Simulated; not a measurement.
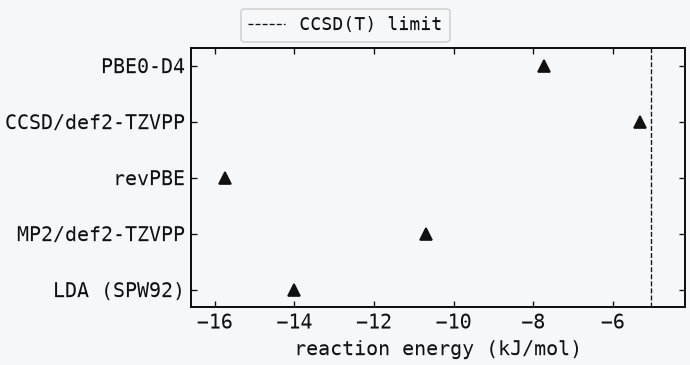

Electronic reaction energy of ZrHOCl₃ ([OH][Zr]([Cl])([Cl])[Cl]) + CdClF ([F][Cd][Cl]) → ZrCl₃F ([F][Zr]([Cl])([Cl])[Cl]) + CdHOCl ([OH][Cd][Cl]) (SMILES in brackets) at several levels (functionals in def2-TZVPP unless a basis is named), isolated molecules at PBE0-D4 triple-zeta geometries, minima by their frequencies, no zero-point or thermal terms. The line is frozen-core CCSD(T) at the basis limit (MP2 extrapolated from triple and quadruple zeta, plus CCSD(T) less MP2 in a smaller set). No dispersion term is added to revPBE. The distance of CCSD/def2-TZVPP and MP2/def2-TZVPP to the limit includes basis error. Core potentials past Kr.

> Which level comes closest to the line (CCSD(T) limit), and which misses most?

Closest CCSD/def2-TZVPP (−5.3 kJ/mol), against −5.0 kJ/mol; farthest revPBE (−15.7 kJ/mol).

> Give the values.

| level | kJ/mol | less CCSD(T) limit |
| --- | --- | --- |
| PBE0-D4 | −7.7 | −2.7 |
| CCSD/def2-TZVPP | −5.3 | −0.3 |
| revPBE | −15.7 | −10.7 |
| MP2/def2-TZVPP | −10.7 | −5.7 |
| LDA (SPW92) | −14.0 | −9.0 |
| CCSD(T) limit | −5.0 | 0.0 |

Known limits of this run: outer-core shells are correlated without core-valence functions, which makes the correlated values less sure.
